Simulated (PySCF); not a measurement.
# One shape, several levels: doublet CH4N2S−

Aim: a comparison of 3 runs (U-revPBE/def2-SVPD, UPBE/def2-SVPD, UTPSS/def2-SVPD) of doublet CH4N2S−. Input form: a Python script.

The calculation is run with PySCF 2.14.0.

3 further runs of the same task are left out: 3 set aside as unsound or not needed.

**1. Starting point**

The species is CH4N2S− (8 atoms), meant as a doublet with charge -1. SMILES of the parent species: `NC(N)=S`. Geometry: relaxed at PBE0-D4/def2-TZVP. That shape belongs to the parent species and isn't relaxed for this state.

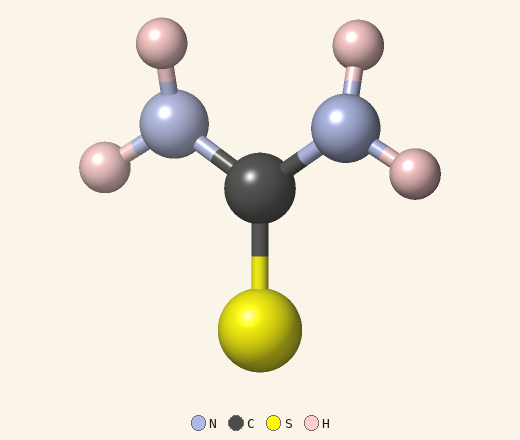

The structure, seen from a chosen angle (nitrogen light blue, carbon dark grey, sulfur yellow, hydrogen pink).

**2. A single-point energy at U-revPBE/def2-SVPD (run 1)**

input.py

```python
from pyscf import gto, dft

system = gto.M(
    atom=[
    ('N', (0.139170, 1.124690, -0.314810)),
    ('C', (-0.211140, -0.183550, -0.349750)),
    ('N', (0.125480, -0.894630, 0.753200)),
    ('S', (-0.991870, -0.862260, -1.643000)),
    ('H', (-0.222080, 1.691000, -1.061710)),
    ('H', (0.309600, 1.581210, 0.566090)),
    ('H', (-0.004930, -1.888350, 0.685650)),
    ('H', (0.855790, -0.568120, 1.364330)),
],
    basis='def2-svpd',
    verbose=3,
    charge=-1,
    max_memory=1860,
    spin=1,
)

ks = dft.UKS(system, xc='revpbe')
ks.conv_tol = 1e-10
ks.grids.level = 5
ks.kernel()
if not ks.converged:
    ks = ks.newton().run(ks.mo_coeff, ks.mo_occ)

energy = ks.e_tot
print(f'total energy: {energy:.8f} hartree')
```

On the command line:

```bash
$ OMP_NUM_THREADS=1 python input.py
```

Standard output:

```text
WARN: HOMO -0.0812311033157616 >= LUMO -0.0812311033157602

WARN: HOMO 0.158153458155689 >= LUMO 0.158364643006207

converged SCF energy = -547.851572016518  <S^2> = 0.75128635  2S+1 = 2.0012859
total energy: -547.85157202 hartree
```

It took 2.3 min on 1 thread of Arm Neoverse V1, shared host; peak memory 0.68 GiB.

**3. A single-point energy at UPBE/def2-SVPD (run 2)**

run.py

```python
from pyscf import gto, dft

system = gto.Mole()
system.atom = '''
N    0.139170   1.124690  -0.314810
C   -0.211140  -0.183550  -0.349750
N    0.125480  -0.894630   0.753200
S   -0.991870  -0.862260  -1.643000
H   -0.222080   1.691000  -1.061710
H    0.309600   1.581210   0.566090
H   -0.004930  -1.888350   0.685650
H    0.855790  -0.568120   1.364330
'''
system.basis = 'def2-svpd'
system.charge = -1
system.verbose = 3
system.max_memory = 1860
system.spin = 1
system.build()

myscf = dft.UKS(system, xc='pbe')
myscf.grids.level = 5
myscf.conv_tol = 1e-10
myscf.kernel()
if not myscf.converged:
    myscf = myscf.newton().run(myscf.mo_coeff, myscf.mo_occ)

e_final = myscf.e_tot
print(f'total energy: {e_final:.8f} hartree')
```

On the command line:

```bash
$ OMP_NUM_THREADS=1 python run.py
```

Standard output:

```text
converged SCF energy = -547.620550328474  <S^2> = 0.75108201  2S+1 = 2.0010817
total energy: -547.62055033 hartree
```

Run time: 2.1 min. Hardware: 1 thread of Arm Neoverse V1, shared host; peak memory 0.68 GiB.

**4. A single-point energy at UTPSS/def2-SVPD (run 3)**

input.py

```python
from pyscf import gto, dft

mol = gto.M(
    atom='''
N      0.139170     1.124690    -0.314810
C     -0.211140    -0.183550    -0.349750
N      0.125480    -0.894630     0.753200
S     -0.991870    -0.862260    -1.643000
H     -0.222080     1.691000    -1.061710
H      0.309600     1.581210     0.566090
H     -0.004930    -1.888350     0.685650
H      0.855790    -0.568120     1.364330
''',
    max_memory=1860,
    charge=-1,
    spin=1,
    basis='def2-svpd',
    verbose=4,
)

ks = dft.UKS(mol)
ks.xc = 'tpss'
ks.conv_tol = 1e-10
ks.grids.level = 5
ks.kernel()
if not ks.converged:
    ks = ks.newton().run(ks.mo_coeff, ks.mo_occ)

e_tot = ks.e_tot
print('E(%s) = %.9f' % ('TPSS', e_tot))
```

On the command line:

```bash
$ OMP_NUM_THREADS=1 python input.py
```

Standard output:

```text
PySCF version 2.14.0

[... 58 lines left out ...]
WARN: HOMO -0.082109590355782 >= LUMO -0.0821095903557811
[... 65 lines left out ...]
WARN: HOMO 0.112905705660269 >= LUMO 0.111747002086299
[... 5 lines left out ...]
WARN: HOMO 0.110974473013724 >= LUMO 0.106983381266839
[... 90 lines left out ...]
SCF not converged.
SCF energy = -548.002892433457 after 50 cycles  <S^2> = 0.75297053  2S+1 = 2.0029683
[... 57 lines left out ...]
converged SCF energy = -548.002892439949  <S^2> = 0.75296952  2S+1 = 2.0029673
E(TPSS) = -548.002892440
```

Run time: 7.9 min. Hardware: 1 thread of Arm Neoverse V1, shared host; peak memory 1.1 GiB.

**5. Overview of the runs**

```csv
run,level,energy (Eh),HOMO energy (eV),LUMO energy (eV),⟨S²⟩,wall time
1,U-revPBE/def2-SVPD,-547.851572,3.23,3.29,0.751,2.3 min
2,UPBE/def2-SVPD,-547.620550,3.15,3.18,0.751,2.1 min
3,UTPSS/def2-SVPD,-548.002892,3.42,3.54,0.753,7.9 min
```

**6. What came out**

| quantity | value |
| --- | --- |
| run 3: total energy | -548.00289 Eh |
| run 3: HOMO energy (highest over α and β) | 3.42 eV |
| run 3: LUMO energy (lowest over α and β) | 3.54 eV |
| run 3: ⟨S²⟩ | 0.753 |

In words: Totals of different functionals can't be ranked against each other. In runs 1, 2, 3 the HOMO lies above zero, so the outermost electron may be held by the basis alone. All runs together took 12 min, the longest 7.9 min.
